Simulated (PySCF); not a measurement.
Run report: C4H9Cl, excited-state calculation

- system: C4H9Cl (2-chlorobutane)
- method: TDA mPW1PW91/def2-SVPD, vertical, IEF-PCM chloroform (non-equilibrium linear response), core orbitals frozen in the response (PySCF 2.14.0)

The geometry comes from this level: GFN2-xTB. It belongs to a series of runs on one base structure; here: solvent chloroform; mPW1PW91/def2-SVPD; 1 states, TDA.

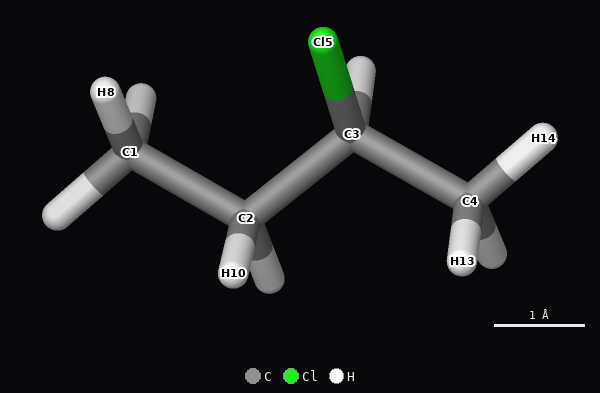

The input geometry (stick view, seen at a tilt; atoms are numbered from 1 in the order of the input).

Input file
```
{"job": {"kind": "uv", "xc": "mPW1PW91", "basis": "def2-SVPD", "solvent": "chloroform", "nstates": 1, "ntriplets": 5, "tda": true}, "charge": 0, "multiplicity": 1}
C      1.878300    -0.188701     0.465411
C      0.578169    -0.438047    -0.289683
C     -0.586385     0.380097     0.253948
C     -1.902811     0.050546    -0.427664
Cl    -0.245821     2.129315     0.013743
H      2.677915    -0.795588     0.048004
H      1.764699    -0.443686     1.517031
H      2.165800     0.857205     0.393903
H      0.309259    -1.494732    -0.211671
H      0.715205    -0.202774    -1.346969
H     -0.669658     0.248044     1.336167
H     -2.157309    -0.992792    -0.251625
H     -1.825147     0.215587    -1.499796
H     -2.702894     0.675053    -0.037900
```

The first line tells a small driver script what to run in PySCF; the rest is the geometry in Å.

Launched with:
```bash
OMP_NUM_THREADS=1 python <driver script> task.json out
```

What the program printed
```
coarse grid: 11552 points
cycle   1  E = -617.6999517874  dE =  2.400e-01  |g| = 3.500e-01  |ddm| = 4.733e+00
cycle   2  E = -617.7015089329  dE = -1.557e-03  |g| = 3.573e-01  |ddm| = 1.087e+00
cycle   3  E = -617.7337058822  dE = -3.220e-02  |g| = 2.611e-02  |ddm| = 4.938e-01
cycle   4  E = -617.7338158868  dE = -1.100e-04  |g| = 1.611e-02  |ddm| = 6.377e-02
cycle   5  E = -617.7338792667  dE = -6.338e-05  |g| = 3.504e-03  |ddm| = 3.318e-02
cycle   6  E = -617.7338824332  dE = -3.167e-06  |g| = 7.510e-04  |ddm| = 8.877e-03
final grid: 104928 points
cycle   7  E = -617.8045069907  dE = -3.163e-05  |g| = 5.541e-03  |ddm| = 1.103e-01
cycle   8  E = -617.8045041460  dE =  2.845e-06  |g| = 6.435e-03  |ddm| = 1.969e-02
cycle   9  E = -617.8045151027  dE = -1.096e-05  |g| = 5.882e-04  |ddm| = 1.023e-02
cycle  10  E = -617.8045151874  dE = -8.472e-08  |g| = 1.338e-04  |ddm| = 1.284e-03
cycle  11  E = -617.8045151915  dE = -4.107e-09  |g| = 3.610e-05  |ddm| = 2.743e-04
cycle  12  E = -617.8045151919  dE = -3.303e-10  |g| = 7.118e-06  |ddm| = 8.408e-05
```

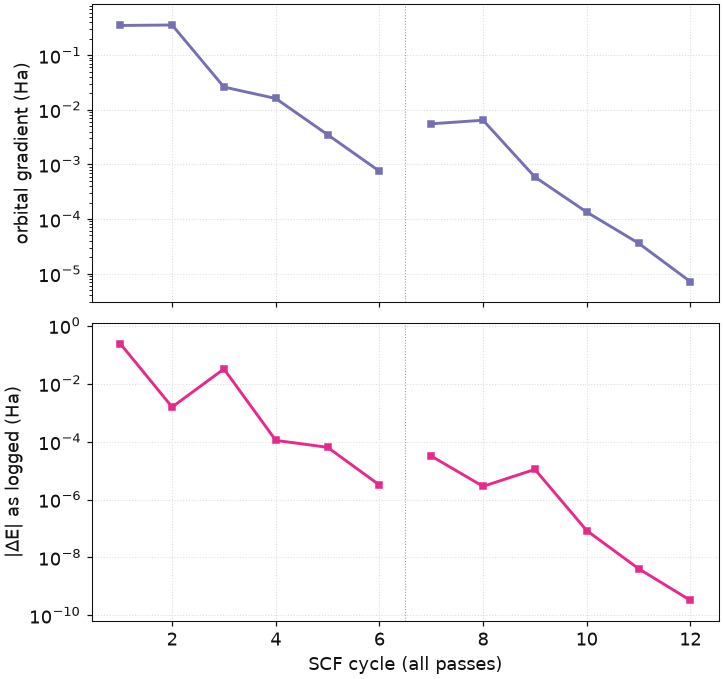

Convergence of the self-consistent field: orbital gradient and size of the energy change against the SCF cycle. The dotted line marks the change from a coarse to the final integration grid. The first 6 cycles use a coarse grid, the final grid takes over at cycle 7, and the field converges after 12 cycles in all.

```
converged SCF energy = -617.8045151919

Static polarisability (au): isotropic 78.888, principal 69.860 81.504 85.300

Singlet excitations
state   eV       nm        f      main configurations
  1   7.4769    165.8   0.00499   H->L 0.91

Triplet excitations (Tamm-Dancoff, eV): 6.7869 6.8177 8.0099 8.0518 8.3392
```

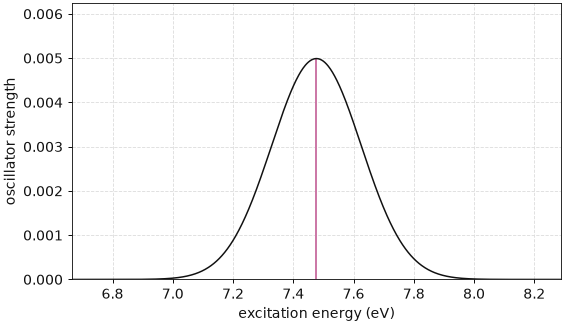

Computed excitations as sticks (degenerate states added up, dark ones marked on the axis), with a Gaussian envelope of 0.35 eV full width at half maximum, scaled to the tallest. Of the 1 states the lowest lies at 7.48 eV (f = 0.005); the strongest line is at 7.48 eV, or 166 nm (f = 0.005).

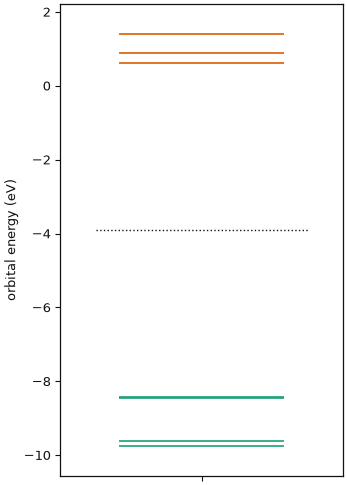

Orbital energies near the frontier; the dotted line parts filled from empty levels, and levels within 0.02 eV of each other stand side by side. Highest filled −8.44 eV, lowest empty 0.63 eV, 9.07 eV apart.

Key numbers

```json
{"quantity": "outcome", "value": "converged"}
{"quantity": "total energy", "value": "−617.804515 hartree"}
{"quantity": "HOMO", "value": "−8.44 eV"}
{"quantity": "LUMO", "value": "0.63 eV"}
{"quantity": "dipole moment", "value": "2.79 D"}
{"quantity": "mean polarisability", "value": "78.89 a.u."}
{"quantity": "lowest singlet excitation", "value": "7.48 eV"}
{"quantity": "hardware", "value": "1 CPU thread, shared host"}
{"quantity": "wall time", "value": "17 s"}
{"quantity": "peak memory", "value": "0.91 GiB"}
```

Remarks

Settings chosen away from the usual ones: solvent chloroform; mPW1PW91/def2-SVPD; 1 states, TDA.

Hardware: one thread of Arm Neoverse V1. The machine was shared with other jobs.
